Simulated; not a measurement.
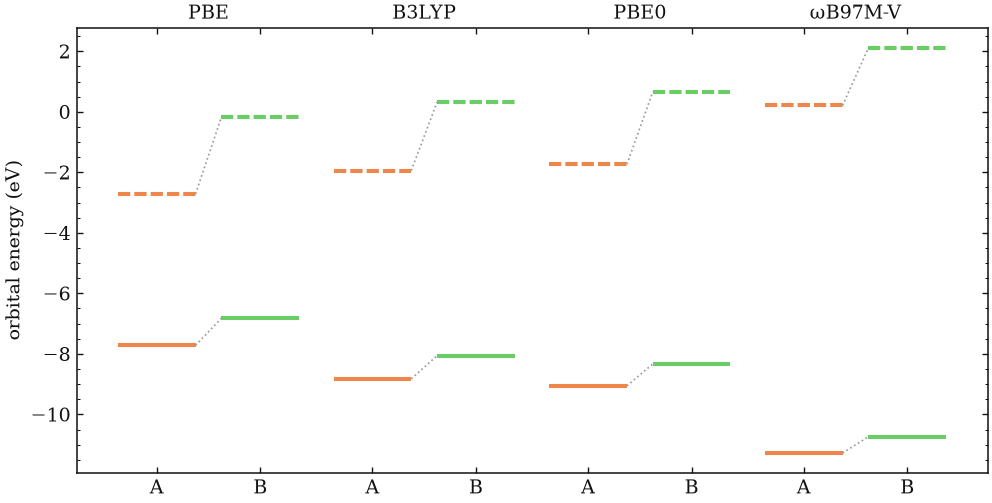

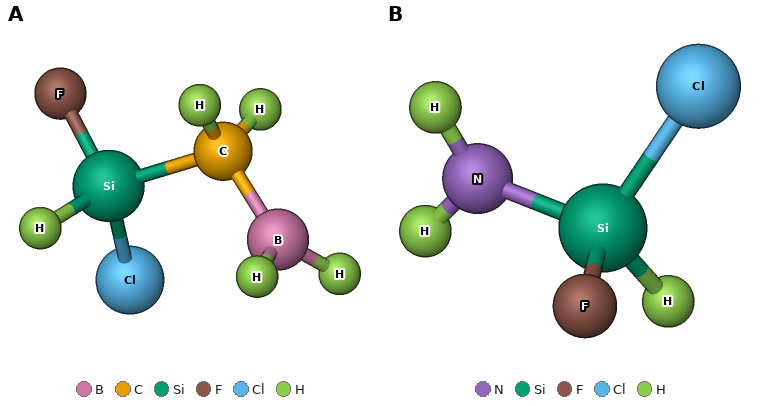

One change: A, CH₅BClFSi (SMILES BC[Si@@H](F)Cl), becomes B, SiNH₃ClF (SMILES N[Si@H](F)Cl). CH₄B (bound through C) on Si is replaced by NH₂. HOMO (solid) and LUMO (dashed) computed in def2-TZVPP at PBE0-D4/def2-TZVP geometries, both minima by their frequencies, gas phase. Empty levels above zero depend strongly on the basis.

Q: What does the change do to HOMO and LUMO?

A: PBE: the HOMO rises by 0.90 eV, the LUMO rises by 2.54 eV, and the separation goes from 5.01 to 6.65 eV. B3LYP: the HOMO rises by 0.76 eV, the LUMO rises by 2.27 eV, and the separation goes from 6.88 to 8.39 eV. PBE0: the HOMO rises by 0.72 eV, the LUMO rises by 2.39 eV, and the separation goes from 7.33 to 9.00 eV. ωB97M-V: the HOMO rises by 0.54 eV, the LUMO rises by 1.90 eV, and the separation goes from 11.49 to 12.85 eV.

Q: Do the functionals agree on the effect?

A: They agree on the direction for both levels; the HOMO shift lies between 0.54 and 0.90 eV and the LUMO shift between 1.90 and 2.54 eV, while the separations themselves differ by up to 6.5 eV between functionals.

Known limits of this run: one conformer of each flexible molecule.
